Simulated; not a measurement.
C2H4BF (SMILES FB1CC1)

```csv
atom,x (Å),y (Å),z (Å)
F,-2.2030,0.4907,0.3158
B,-0.9377,0.2063,0.1313
C,0.4932,0.6863,0.0758
C,0.1152,-0.8323,-0.1751
H,0.8693,1.2367,-0.7822
H,1.0505,0.8998,0.9838
H,0.2615,-1.2039,-1.1855
H,0.4430,-1.5410,0.5804
```

Geometry: PBE0-D4/def2-TZVP.

The calculation used RKS PBE0-D4/def2-TZVPP.

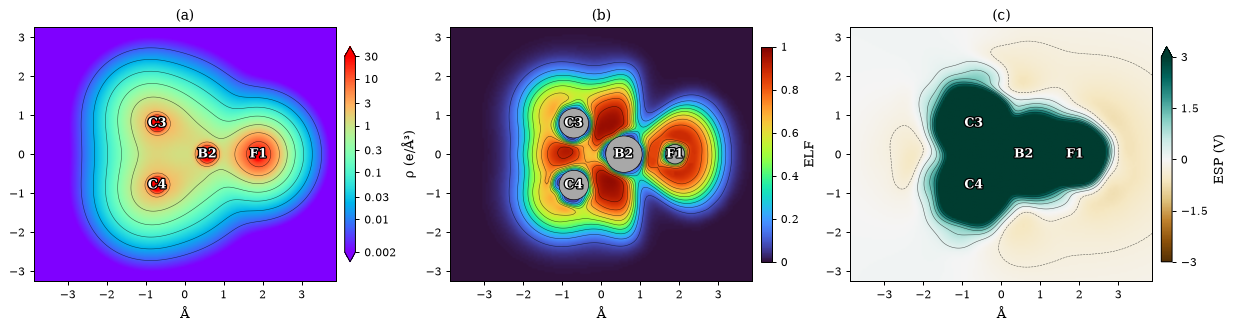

Figure 1. (a) total electron density; (b) ELF; (c) electrostatic potential on the plane of atoms B2, C4 and C3. Grey discs cover the atomic cores in the ELF map.

> What does the map show?

- Atoms in the plane: F, B and C.
- B–F (1.31 Å): ρ is about 2.3 e/Å³ halfway; the ELF peaks at about 0.85 between the atoms (a polar covalent bond).
- C–B (1.51 Å): ρ at the midpoint is about 1.5 e/Å³; the ELF peaks at about 0.90 between the atoms; a covalent bond.
- C–C (1.58 Å): ρ is about 1.4 e/Å³ halfway; the ELF peaks at about 0.90 between the atoms; localised, covalent bonding.
- The ELF also peaks beside F1, away from the bonds: lone-pair regions.
- In this plane, outside the dense part of the molecule, the potential is most negative (−0.7 V) near F1.

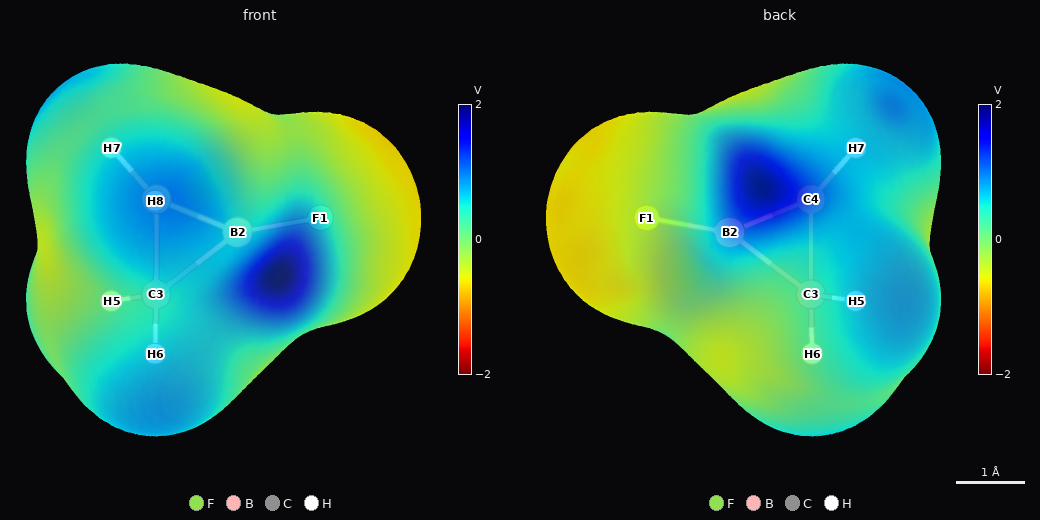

Figure 2. The molecular electrostatic potential painted on the density surface at 0.002 e/bohr³, seen from the front and from behind; red is negative and blue positive.

> Describe the electrostatic potential map.

The most negative region (about −0.7 V) lies over F1, the most positive (about +1.9 V) over B2.

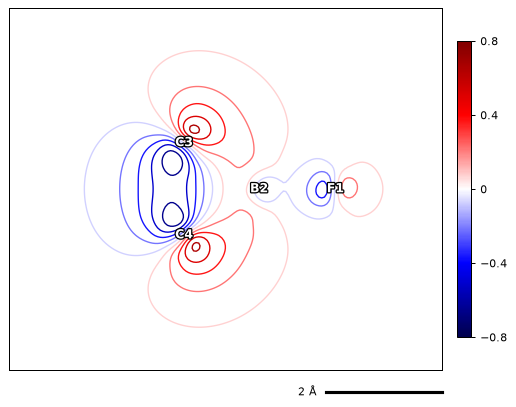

Figure 3. The HOMO−1 on the plane of atoms F1, B2 and C3 (values in Å⁻³ᐟ²; the overall sign is arbitrary).

> Describe this orbital and give its energy.

It lies mainly on C4 (about 35 %), C3 (about 35 %) and B2 (about 15 %). Its energy is −8.61 eV.

Cost: the PBE0-D4/def2-TZVPP single point behind this (8 atoms in its input) took 2 s of wall time on 2 threads of Arm Neoverse V1. Launch command: `dft run in.yaml --threads 2 --pin off --events-out ev --progress --plain --max-ram 4352MiB`. The host was shared, so the time is rough. The program was a development build.
